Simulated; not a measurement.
# Single-point calculation, with input and output: LuN

LuN (Fm-3m, 2 atoms in the cell), computed with DFT, PBE, plane waves, PAW, spin-orbit coupling.

The structure was built on a prototype by a generator; it need not be a known phase. Figures and captions count atoms from 1; the log counts them from 0 in places.

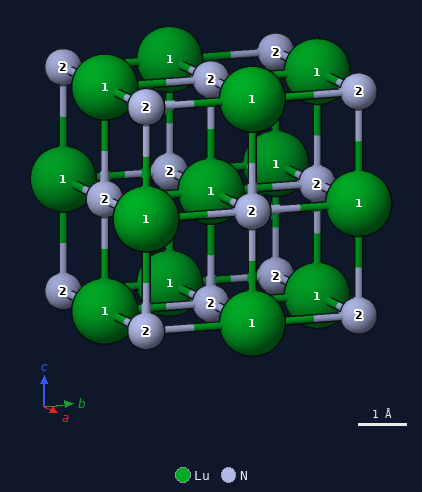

Fig. 1: The structure as given in the input (ball-and-stick view of the cell 4 times as large as that of the calculation, set on its symmetry axes, seen slightly off an axis; atoms are numbered from 1 in the order of the input). An atom can appear more than once, as a periodic image.

**Key numbers**

```csv
quantity,value
outcome,converged
space group (tolerance 0.01 Å),Fm-3m (225)
electrons treated,30
free energy,−15137.0952 eV
Fermi energy,16.654 eV
net moment of the cell,0.00 μB
integrated absolute moment,0.00 μB
pressure,−0.98 GPa
largest force (length of the vector),under 0.001 eV/Å
hardware,"4 threads of Arm Neoverse V1, 24 GiB of memory available, shared host"
wall time,4.6 s (CPU time 17 s)
peak memory,0.51 GiB
```

**Remarks**

Settings chosen away from the usual ones: scf.occupations.method = "gaussian", scf.occupations.width = 0.15.

**Input file**
```yaml
crystal:
  lattice:
    - [0.0, 2.3829990674, 2.3829990674]
    - [2.3829990674, 0.0, 2.3829990674]
    - [2.3829990674, 2.3829990674, 0.0]
  atoms:
    - { symbol: Lu, position: [0.5, 0.5, 0.5] }
    - { symbol: "N", position: [0.0, 0.0, 0.0] }
basis:
  ecutwfc: 420
  ecutrho_ratio: 4
kpoints:
  mp_grid: { grid: [10, 10, 10] }
hamiltonian:
  xc: pbe
scf:
  occupations: { method: gaussian, width: 0.15 }
output:
  forces: true
  stress: true
  write_density: true
  write_potential: true
  elf: true
  volumetric_format: npy
magnetization:
  noncollinear: true
  spin_orbit: true
```

Run as:
```bash
dft run input.yaml --threads 4 --pin off --max-ram 9216MiB --backend cpu --events-out ev --progress --plain --runs-dir out
```

**What the program printed**
```
Engine: dft, aarch64-unknown-linux-gnu
Pseudopotentials: kind: paw_fr
Pseudopotential: Lu, paw_fr, valence charge 25, recommended cutoff 420 eV (normal), Lu.paw#standard-fr
Pseudopotential: N, paw_fr, valence charge 5, recommended cutoff 420 eV (normal), N.paw#standard-fr
Functional definition: PBE
  parameter kappa = 0.804
  parameter beta = 0.06672455060314922
  exchange = pbe_x(kappa = kappa, mu = beta*pi^2/3)
  correlation = pbe_c(beta = beta)
non-collinear run that drives no moment, with spin-orbit: no starting moment large enough to seed its density (crystal.atoms[].spin), no starting occupations that ask for one, no magnetisation constraint and no magnetic field, so the semilocal B_xc is pinned to zero
Crystal: 2 atoms, lattice volume = 27.065 Å³
Basis set: ecut = 420 eV, 531 PW (Γ), exchange–correlation on 48×48×48 points (8 copies of the dense FFT grid, shifted against one another)
Bands: 38, of which v1, the nominal top of the filled ones, is band 30 counted from 1 (29 counted from 0)
Symmetry: 48 space group operations + 48 with time reversal
Magnetic group: BNS 225.117 (UNI 1619), of the structure as read, at distance tolerance 3.0e-5 Å
k-points: 47 of 1000
Projection manifold: j_resolved (fully-relativistic pseudo-atomic orbitals)
Non-local potential: Lu, projectors of the file, l = 0: 3, l = 1: 4, l = 2: 4, l = 3: 6
Non-local potential: N, projectors of the file, l = 0: 2, l = 1: 4, l = 2: 2
PAW form: soft (Blöchl's): semilocal exchange-correlation on the pseudo side does not see the compensation charge
PAW one-centre angular grid: Lu, 590 points (default); XC on 64 Gauss nodes
PAW one-centre angular grid: N, 110 points (default); XC on 64 Gauss nodes
Initial density: superposition of atomic densities (chi_scale 0.1, normalization cell, long waves kept (reshape's long-wave potential 0.00 eV rms))
Initial wavefunctions: pseudopotential atomic-orbital guess
Functional: x = pbe(κ = 0.804, μ = 0.2195149727645171), c = pbe(β = 0.06672455060314922)
SCF iter   1: F=—  HF=-15137.186812 eV  |F-HF|=—  |Δ(HF+E_count)|=         —  Δρ=5.16e-2  dr2=6.37e-1  dr2_m=0.00e0 (ungated)  ethr=3.10e-3  |M|=0.00e0 ∫|m|=0.00e0 μB  |m|>n=0.0e0 m-floor=0.0e0 τ_xc=0.0e0  β_m=0.30  ⟨swp⟩=6.0  Hψ=4825  notcnv=0  defer=6
preconditioner: auto → none  [insulator: Δε(μ)=0.339 eV  Ē_g=14.696 eV  σ=0.150 eV  W_gap=0.89  n_scr=14 (ndim 8)  ℏωp=37.8 eV  f_vac=0.000  D(μ)=0.01/eV (n_scr^D=0)  ε∞_Penn≈7.6]
SCF iter   2: F=—  HF=-15137.097104 eV  |F-HF|=—  |Δ(HF+E_count)|=   8.97e-2  Δρ=3.49e-2  dr2=1.53e-1  dr2_m=0.00e0 (ungated)  ethr=2.12e-3  |M|=0.00e0 ∫|m|=0.00e0 μB  |m|>n=0.0e0 m-floor=0.0e0 τ_xc=0.0e0  β_m=0.37  ⟨swp⟩=2.7  Hψ=1505  notcnv=0  defer=130
preconditioner: auto → Kerker (q_TF=auto, 2.776 Å⁻¹)  [metal: Δε(μ)=0.115 eV  Ē_g=14.532 eV  σ=0.150 eV  W_gap=0.41  n_scr=14 (ndim 8)  ℏωp=37.8 eV  f_vac=0.000  D(μ)=0.07/eV (n_scr^D=0)]
spin=Noncollinear: Kerker preconditioning applied to the charge; magnetization (m_x, m_y, m_z) channels mix plain (no charge-response kernel on spin).
SCF iter   3: F=—  HF=-15137.091919 eV  |F-HF|=—  |Δ(HF+E_count)|=   5.18e-3  Δρ=2.19e-2  dr2=6.61e-2  dr2_m=0.00e0 (ungated)  ethr=5.09e-4  |M|=0.00e0 ∫|m|=0.00e0 μB  |m|>n=0.0e0 m-floor=0.0e0 τ_xc=0.0e0  β_m=0.61  ⟨swp⟩=1.6  Hψ=1128  notcnv=0  defer=130
SCF iter   4: F=—  HF=-15137.100363 eV  |F-HF|=—  |Δ(HF+E_count)|=   8.44e-3  Δρ=5.97e-3  dr2=6.11e-3  dr2_m=0.00e0 (ungated)  ethr=2.20e-4  |M|=0.00e0 ∫|m|=0.00e0 μB  |m|>n=0.0e0 m-floor=0.0e0 τ_xc=0.0e0  β_m=0.46  ⟨swp⟩=2.7  Hψ=1702  notcnv=0  defer=130
SCF iter   5: F=—  HF=-15137.094537 eV  |F-HF|=—  |Δ(HF+E_count)|=   5.83e-3  Δρ=2.35e-3  dr2=7.33e-4  dr2_m=0.00e0 (ungated)  ethr=2.04e-5  |M|=0.00e0 ∫|m|=0.00e0 μB  |m|>n=0.0e0 m-floor=0.0e0 τ_xc=0.0e0  β_m=0.73  ⟨swp⟩=3.4  Hψ=2396  notcnv=0  defer=136
SCF iter   6: F=—  HF=-15137.095304 eV  |F-HF|=—  |Δ(HF+E_count)|=   7.67e-4  Δρ=3.96e-4  dr2=3.90e-5  dr2_m=0.00e0 (ungated)  ethr=2.44e-6  |M|=0.00e0 ∫|m|=0.00e0 μB  |m|>n=0.0e0 m-floor=0.0e0 τ_xc=0.0e0  β_m=0.87  ⟨swp⟩=2.1  Hψ=1605  notcnv=0  defer=136
SCF iter   7: F=—  HF=-15137.095194 eV  |F-HF|=—  |Δ(HF+E_count)|=   1.10e-4  Δρ=1.62e-4  dr2=2.40e-6  dr2_m=0.00e0 (ungated)  ethr=1.30e-7  |M|=0.00e0 ∫|m|=0.00e0 μB  |m|>n=0.0e0 m-floor=0.0e0 τ_xc=0.0e0  β_m=0.90  ⟨swp⟩=3.0  Hψ=2117  notcnv=0  defer=136
SCF iter   8: F=—  HF=-15137.095199 eV  |F-HF|=—  |Δ(HF+E_count)|=   5.58e-6  Δρ=4.66e-5  dr2=3.44e-7  dr2_m=0.00e0 (ungated)  ethr=8.00e-9  |M|=0.00e0 ∫|m|=0.00e0 μB  |m|>n=0.0e0 m-floor=0.0e0 τ_xc=0.0e0  β_m=0.95  ⟨swp⟩=3.4  Hψ=2095  notcnv=0  defer=136
SCF iter   9: F=-15137.095200 eV  HF=-15137.095200 eV  |F-HF|=4.56e-8  |Δ(HF+E_count)|=   1.46e-7  Δρ=1.37e-5  dr2=6.44e-8  dr2_m=0.00e0 (ungated)  ethr=3.33e-10  |M|=0.00e0 ∫|m|=0.00e0 μB  |m|>n=0.0e0 m-floor=0.0e0 τ_xc=0.0e0  ⟨swp⟩=19.2  Hψ=11354  notcnv=0
SCF 1 converged in 9 iterations: F = -15137.095200 eV  dr2 = 6.44e-8
  greatest PAW one-centre occupation: 0.998 electrons in one spin orbital (limit 2), on the Lu atom at site 0 (counted from 0), in its partial waves of l = 0
```

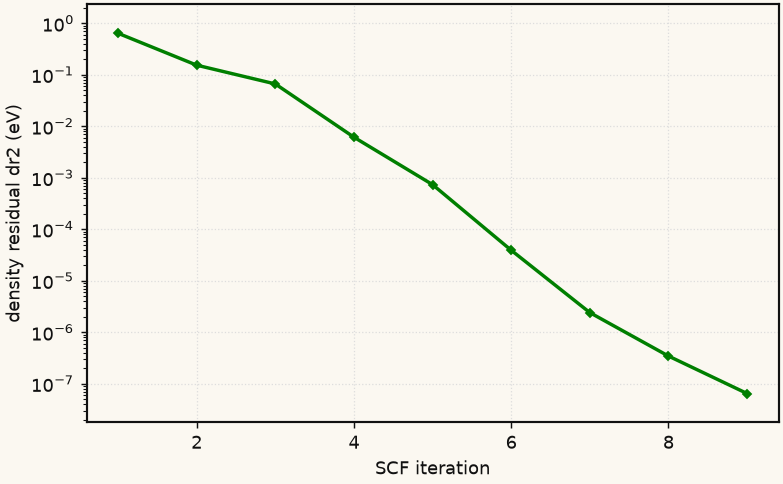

Fig. 2: Convergence of the self-consistent field: density residual dr2 against the SCF iteration. The residual falls at every step.

```
SCF converged after 9 iterations
Magnetization: |M| = 0.0000 μB,  M = (+0.0000, +0.0000, +0.0000) μB
Absolute magnetization: 0.0000 μB (∫|m|)
  site 0: m = (+0.0000, +0.0000, +0.0000) μB, |m| = 0.0000 μB  (R = 0.98 Å)
  site 1: m = (+0.0000, +0.0000, +0.0000) μB, |m| = 0.0000 μB  (R = 0.98 Å)
Free energy (F): -15137.095200 eV
Harris-Foulkes:  -15137.095200 eV  (|F-HF|=4.56e-8)
Internal energy: -15137.094427 eV  (E = F + TS)
E sigma→0 (E₀):  -15137.094813 eV
Entropy (-TS):   -0.000772 eV (-0.386 meV/atom)
Fermi energy:    16.654017 eV
--- Per-component energies (eV) ---
  E_band       = 150.611915
  E_kinetic    = 553.164598
  E_local      = -6176.470751  (includes V_loc(G=0)·N_el)
  E_nonlocal   = 618.469453
  E_hartree    = 2579.761855
  E_xc         = -280.875698
  E_vxc        = -338.242989  (∫ρ·V_xc dr)
  E_paw        = -7517.567394  (= ΣΔE_a)
  E_vpaw       = 334.183999  (= ΣTr[D̂ρ^β])
  E_aug_tail   = 0.000158  (compensation charges beyond the density's cutoff)
  E_ewald      = -4913.576649
  E_smearing   = -0.000772  (= −TS)
  E_closure    = -0.000000  (closes the sum)
  Σ components = -15137.095200   (vs F -15137.095200, Δ=0.00e0)
--- Forces (eV/Å), atoms counted from 1 ---
  atom   1  Lu     0.00000000     0.00000000     0.00000000
  atom   2  N     -0.00000000     0.00000000    -0.00000000
  max |Σ_I F_I| component: 8.24e-29 eV/Å
--- Stress (GPa, compression-positive) ---
       -0.983469      -0.000000       0.000000
        0.000000      -0.983469       0.000000
        0.000000       0.000000      -0.983469
  P = ⅓ Tr σ = -0.9835 GPa (-9.835 kbar)
--- Band table (eV; the first three rows and the last of 47) ---
  k-point 0: bands = ["-37.8527", "-37.8527", "-13.4043", "-13.4043", "-6.4550", "-6.4550", "-6.4550", "-6.4550", "2.6578", "2.6578", "12.4274", "12.4274", "12.4274", "12.4274", "12.5461", "12.5461", "13.6645", "13.6645", "13.9974", "13.9974", "13.9974", "13.9974", "14.0449", "14.0449", "16.6984", "16.6984", "16.7183", "16.7183", "16.7183", "16.7183", "19.7784", "19.7784", "19.7784", "19.7784", "20.0027", "20.0027", "20.0145", "20.0145"]
  k-point 1: bands = ["-37.8482", "-37.8482", "-13.4226", "-13.4226", "-6.5351", "-6.5351", "-6.4632", "-6.4632", "2.8429", "2.8429", "12.4185", "12.4185", "12.4329", "12.4329", "12.5457", "12.5457", "13.6406", "13.6406", "13.9739", "13.9739", "13.9878", "13.9878", "14.0446", "14.0446", "15.9780", "15.9780", "16.3202", "16.3202", "16.3400", "16.3400", "19.8769", "19.8769", "20.0782", "20.0782", "20.2443", "20.2443", "20.7522", "20.7522"]
  k-point 2: bands = ["-37.8367", "-37.8367", "-13.4710", "-13.4710", "-6.7330", "-6.7330", "-6.4844", "-6.4844", "3.3310", "3.3310", "12.3822", "12.3822", "12.4519", "12.4519", "12.5453", "12.5453", "13.4894", "13.4894", "13.8953", "13.8953", "13.9647", "13.9647", "14.0486", "14.0486", "14.8164", "14.8164", "15.5248", "15.5248", "15.5962", "15.5962", "20.1168", "20.1168", "20.8394", "20.8394", "20.9622", "20.9622", "22.1416", "22.1416"]
  k-point 46: bands = ["-37.7911", "-37.7911", "-13.6431", "-13.6431", "-7.0464", "-7.0464", "-6.8847", "-6.8847", "3.9480", "3.9480", "12.4511", "12.4511", "12.5471", "12.5471", "12.5608", "12.5608", "13.5687", "13.5687", "13.9829", "13.9829", "14.0201", "14.0201", "14.0814", "14.0814", "14.2454", "14.2454", "14.5355", "14.5355", "14.7645", "14.7645", "19.7851", "19.7851", "21.9653", "21.9653", "24.5882", "24.5882", "25.4546", "25.4546"]
```

**File rho_z.tsv**
```
# z_ang	rho[e/angstrom^3]	m_x[e/angstrom^3]	m_y[e/angstrom^3]	m_z[e/angstrom^3]	m_norm[e/angstrom^3]
# format = dft-planar-average/11
# lattice	0.000000000	2.382999067	2.382999067
# lattice	2.382999067	0.000000000	2.382999067
# lattice	2.382999067	2.382999067	0.000000000
# sites	2
# site	71	2.382999067	2.382999067	2.382999067
# site	7	0.000000000	0.000000000	0.000000000
0.000000	6.004666e-1	0.000000e0	0.000000e0	0.000000e0	0.000000e0
0.140420	5.889822e-1	0.000000e0	0.000000e0	0.000000e0	0.000000e0
0.280839	5.554024e-1	0.000000e0	0.000000e0	0.000000e0	0.000000e0
0.421259	5.070489e-1	0.000000e0	0.000000e0	0.000000e0	0.000000e0
0.561678	4.661799e-1	0.000000e0	0.000000e0	0.000000e0	0.000000e0
0.702098	4.688143e-1	0.000000e0	0.000000e0	0.000000e0	0.000000e0
0.842517	5.546952e-1	0.000000e0	0.000000e0	0.000000e0	0.000000e0
0.982937	7.626958e-1	0.000000e0	0.000000e0	0.000000e0	0.000000e0
1.123357	1.124042e0	0.000000e0	0.000000e0	0.000000e0	0.000000e0
1.263776	1.634323e0	0.000000e0	0.000000e0	0.000000e0	0.000000e0
1.404196	2.212255e0	0.000000e0	0.000000e0	0.000000e0	0.000000e0
1.544615	2.688890e0	0.000000e0	0.000000e0	0.000000e0	0.000000e0
1.685035	2.875892e0	0.000000e0	0.000000e0	0.000000e0	0.000000e0
1.825454	2.688890e0	0.000000e0	0.000000e0	0.000000e0	0.000000e0
1.965874	2.212255e0	0.000000e0	0.000000e0	0.000000e0	0.000000e0
2.106294	1.634323e0	0.000000e0	0.000000e0	0.000000e0	0.000000e0
2.246713	1.124042e0	0.000000e0	0.000000e0	0.000000e0	0.000000e0
2.387133	7.626958e-1	0.000000e0	0.000000e0	0.000000e0	0.000000e0
2.527552	5.546952e-1	0.000000e0	0.000000e0	0.000000e0	0.000000e0
2.667972	4.688143e-1	0.000000e0	0.000000e0	0.000000e0	0.000000e0
2.808391	4.661799e-1	0.000000e0	0.000000e0	0.000000e0	0.000000e0
2.948811	5.070489e-1	0.000000e0	0.000000e0	0.000000e0	0.000000e0
3.089230	5.554024e-1	0.000000e0	0.000000e0	0.000000e0	0.000000e0
3.229650	5.889822e-1	0.000000e0	0.000000e0	0.000000e0	0.000000e0
```

**File v_z.tsv**
```
# z_ang	v_es[eV]	v_tot[eV]	b_x[eV]	b_y[eV]	b_z[eV]
# format = dft-planar-average/11
# xc	pbe
# density_cutoff_ev	1680
# datasets	Lu=:simpson_from_first_knot:soft	N=:simpson_from_first_knot:soft
# lattice	0.000000000	2.382999067	2.382999067
# lattice	2.382999067	0.000000000	2.382999067
# lattice	2.382999067	2.382999067	0.000000000
# sites	2
# site	71	2.382999067	2.382999067	2.382999067
# site	7	0.000000000	0.000000000	0.000000000
0.000000	1.066927e1	-7.244504e-1	0.000000e0	0.000000e0	0.000000e0
0.140420	1.085314e1	-5.075902e-1	0.000000e0	0.000000e0	0.000000e0
0.280839	1.134254e1	4.962057e-2	0.000000e0	0.000000e0	0.000000e0
0.421259	1.191494e1	6.752876e-1	0.000000e0	0.000000e0	0.000000e0
0.561678	1.216417e1	9.288889e-1	0.000000e0	0.000000e0	0.000000e0
0.702098	1.169667e1	3.892354e-1	0.000000e0	0.000000e0	0.000000e0
0.842517	1.034522e1	-1.129789e0	0.000000e0	0.000000e0	0.000000e0
0.982937	8.216452e0	-3.531552e0	0.000000e0	0.000000e0	0.000000e0
1.123357	5.754499e0	-6.340981e0	0.000000e0	0.000000e0	0.000000e0
1.263776	3.415940e0	-9.025352e0	0.000000e0	0.000000e0	0.000000e0
1.404196	1.478762e0	-1.123821e1	0.000000e0	0.000000e0	0.000000e0
1.544615	1.999784e-1	-1.268375e1	0.000000e0	0.000000e0	0.000000e0
1.685035	-2.480326e-1	-1.318466e1	0.000000e0	0.000000e0	0.000000e0
1.825454	1.999784e-1	-1.268375e1	0.000000e0	0.000000e0	0.000000e0
1.965874	1.478762e0	-1.123821e1	0.000000e0	0.000000e0	0.000000e0
2.106294	3.415940e0	-9.025352e0	0.000000e0	0.000000e0	0.000000e0
2.246713	5.754499e0	-6.340981e0	0.000000e0	0.000000e0	0.000000e0
2.387133	8.216452e0	-3.531552e0	0.000000e0	0.000000e0	0.000000e0
2.527552	1.034522e1	-1.129789e0	0.000000e0	0.000000e0	0.000000e0
2.667972	1.169667e1	3.892354e-1	0.000000e0	0.000000e0	0.000000e0
2.808391	1.216417e1	9.288889e-1	0.000000e0	0.000000e0	0.000000e0
2.948811	1.191494e1	6.752876e-1	0.000000e0	0.000000e0	0.000000e0
3.089230	1.134254e1	4.962057e-2	0.000000e0	0.000000e0	0.000000e0
3.229650	1.085314e1	-5.075902e-1	0.000000e0	0.000000e0	0.000000e0
```

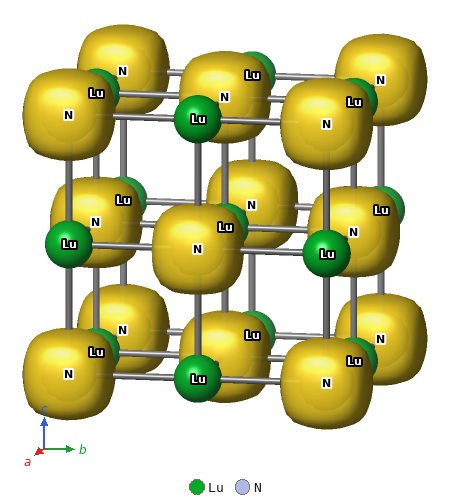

Fig. 3: Isosurface of the electron localisation function at 0.75 (yellow), seen slightly off an axis. Only the valence region is drawn (cores and ρ < 0.01 e/Å³ removed). Sticks mark near contacts. The outline is the cell set on symmetry axes. Values along the shortest contacts: Lu–N (2.38 Å): the ELF peaks at about 0.80 in the valence shell of N, 0.7 Å from its nucleus, and drops to about 0.15 between the two atoms; a polar contact without a shared pair, in a metal. In a PAW calculation such maps are meaningful between the atoms, not at the nuclei.

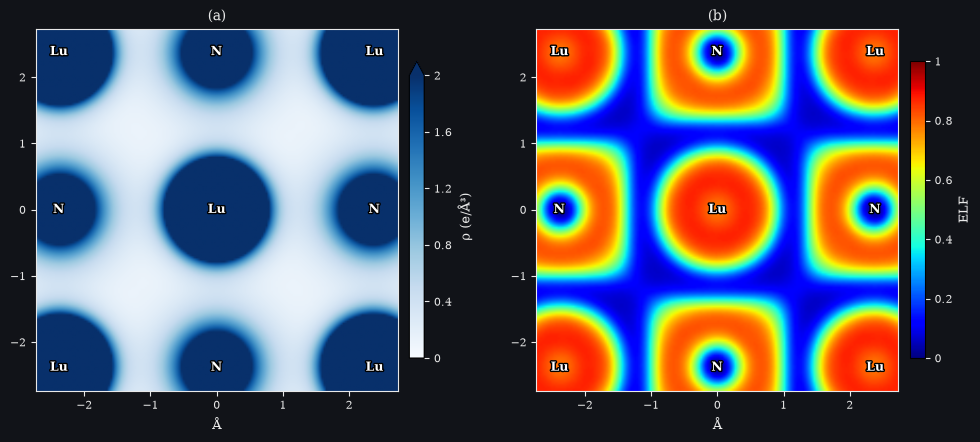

Fig. 4: (a) valence electron density; (b) electron localisation function on the (100) plane of the conventional cell. The section cuts through Lu and N sites. Lu–N (2.38 Å): the density is about 0.39 e/Å³ at the midpoint; the ELF peaks at about 0.80 in the valence shell of N, 0.7 Å from its nucleus, and drops to about 0.15 between the two atoms (a polar contact without a shared pair, in a metal). Away from the nuclei the density in this plane falls to 0.12 e/Å³ at its lowest. The strong features right at Lu lie inside the PAW spheres (semicore, d or f shells) and say nothing about bonding.
